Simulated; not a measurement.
# Atoms in SnO

SnO in the orthorhombic space group Cmmm; a = 6.247 Å, b = 6.955 Å and c = 2.938 Å. This is the relaxed structure, by PBEsol.

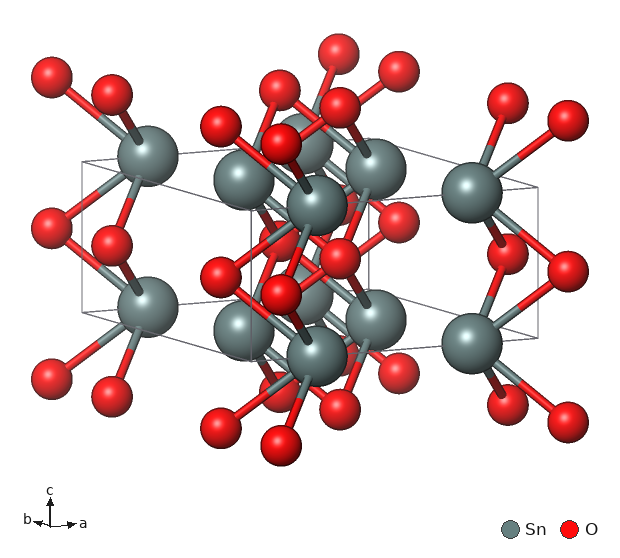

Thin lines mark the conventional cell. Atoms beyond the cell are drawn where they complete the neighbours of those inside.

Around each Sn lie four O, 2.40 Å away. Each O is bound to four Sn. The bonds drawn link the atoms into chains.

With 4 formula units in a cell of 127.6 Å³ the density is 7.01 g/cm³. This arrangement was built for the calculation; it isn't taken from a measured crystal.

Run time: 50 s on 4 threads of Arm Neoverse V2, shared host (cell relaxation, PBEsol, SnO, 4 atoms, k-mesh 12×8×8, cutoff 420 eV).
